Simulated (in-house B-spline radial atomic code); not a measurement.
Bk⁸⁺ (Z = 97, 89 electrons); electrons: [Xe] 4f14 5d10 5f6 6s2 6p3 (5f5/2: 1, 5f7/2: 5, 6p1/2: 1, 6p3/2: 2). Computed with an in-house B-spline radial code: Dirac-Hartree-Fock, average of configuration, Fermi nucleus, basis-set limit.

```
Z = 97
electrons = 89.0
configuration = 1s2 2s2 2p6 3s2 3p6 3d10 4s2 4p6 4d10 4f14 5s2 5p6 5d10 5f-1 5f+5 6s2 6p-1 6p+2
hamiltonian = dirac
method = hf
spin_polarised = False
nucleus = fermi
rms_radius = 5.815319278795736
mass_number = 247
atomic_mass = 247.070305889
speed_of_light = 137.035999084
```

Wanted: the radial probability densities P² (large components) of 6p1/2 and 6p3/2.

6p1/2: outer maximum at 1.26 bohr, ⟨r⟩ = 1.35 bohr, 4 nodes, eigenvalue −142.6 eV; 6p3/2: outer maximum at 1.42 bohr, ⟨r⟩ = 1.50 bohr, 4 nodes, eigenvalue −124.9 eV.

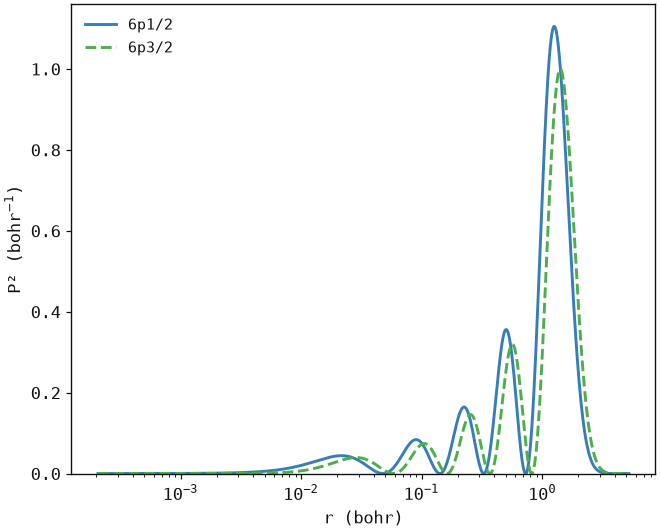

The run behind this needed 1.6 s (wall time) on one thread (processor not recorded).
